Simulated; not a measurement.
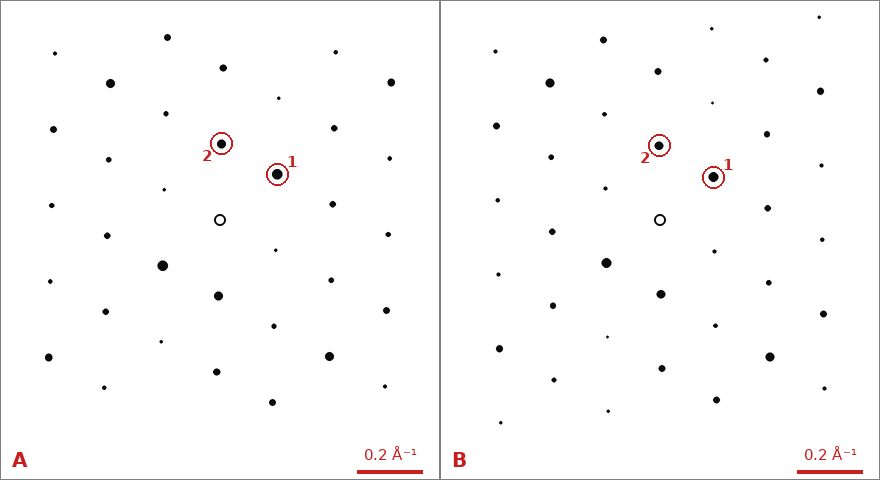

Kinematic electron diffraction patterns (120 kV, B = 0.5 Å², same scale) along [1-10] of the run's own cell, for the start and the end of one relaxation of Al2Cl3 with DFT PBE, scalar-relativistic, plane waves, PAW. k mesh 6×6×6. The start is a generated model structure, and the relaxation ends in the nearest stationary point of its symmetry, not necessarily the ground state. Spot 1 is -2 -2 -2 and spot 2 is -1 -1 -2 in both.

Start structure:

```yaml
crystal:
  lattice:
    - [3.19641, 1.84545, 8.81568]
    - [-3.19641, 1.84545, 8.81568]
    - [0.00000, -3.69090, 8.81568]
  atoms:
    - { symbol: Al, position: [0.37006, 0.37006, 0.37006] }
    - { symbol: Al, position: [0.12994, 0.12994, 0.12994] }
    - { symbol: Al, position: [0.62994, 0.62994, 0.62994] }
    - { symbol: Al, position: [0.87006, 0.87006, 0.87006] }
    - { symbol: Cl, position: [0.60934, 0.89066, 0.25000] }
    - { symbol: Cl, position: [0.25000, 0.60934, 0.89066] }
    - { symbol: Cl, position: [0.89066, 0.25000, 0.60934] }
    - { symbol: Cl, position: [0.39066, 0.10934, 0.75000] }
    - { symbol: Cl, position: [0.75000, 0.39066, 0.10934] }
    - { symbol: Cl, position: [0.10934, 0.75000, 0.39066] }
```

Which pattern belongs to the start structure, and which to the relaxed one?

Answer. A is the start: its cell gives d(1) = 4.408 Å, d(2) = 4.245 Å and an angle of 50.1°. B is the relaxed structure, with d(1) = 4.710 Å (+6.9 %), d(2) = 4.347 Å (+2.4 %) and 52.0°.

Summarise the relaxation behind the change.

Answer. The volume changed by +6.0 % to 33.08 Å³ an atom; with the mean shift removed, the atoms moved by up to 0.09 Å relative to the cell; the space group stayed R-3c (No. 167); the free energy fell by 2.1 meV an atom. Relaxed cell: a = 10.112 Å, b = 10.112 Å, c = 10.112 Å, α = 36.70°, β = 36.70°, γ = 36.70°.

The PBE cell relaxation behind this (10 atoms in its input) took 89 s of wall time on one thread of Intel Xeon 6975P-C (Granite Rapids), with a peak memory of 0.71 GiB. Command: `dft run input.yaml --threads 1 --pin off --max-ram 2560MiB --backend cpu --events-out ev --progress --plain --runs-dir out`. The host was shared, so the time is rough. The program was a development build.
